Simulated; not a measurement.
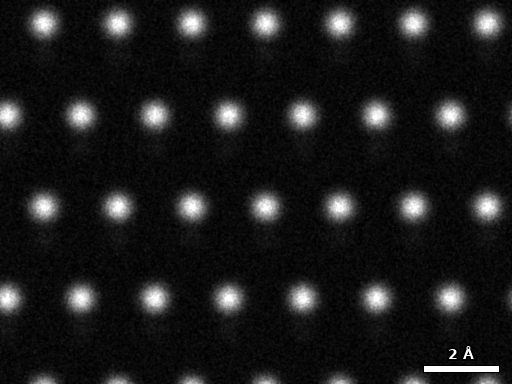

HAADF-like image of WO (P-6m2, No. 187) along [101]. The image is simulated as a sum over atoms of Z^1.6, blurred by a 0.50 Å probe (no channelling). The display is stretched by a gamma of 0.8; percentages refer to the linear signal. Shot noise was added. Structure used: the geometry relaxed (final pressure about 25 GPa) with DFT, PAW plane waves, r2scan; the starting structure was generated, so it need not be a known form of this composition.

Question: What can be read from this image?

Answer: The columns repeat on a centred rectangular net of 2.02 × 5.01 Å (plane group c2mm). The brightest columns hold 1 W per repeat. The O columns make no clear peak of their own: they are too faint or too near a brighter column. The shortest distance between visible columns is 2.02 Å in projection (between W columns). Along the beam the structure repeats every 4.04 Å (by the cell; the image doesn't show it).

```tsv
column	atoms along the beam per repeat	peak brightness
W	1 W	100 %
O	1 O	5 %
```

Timing: the run behind this (2 atoms in its input) took 14 s of wall time on 2 threads of Arm Neoverse V2. Launch command: `dft run input.yaml --threads 2 --pin off --max-ram 2560MiB --backend cpu --events-out ev --progress --plain --runs-dir out`. The host was shared, and the program was a development build.
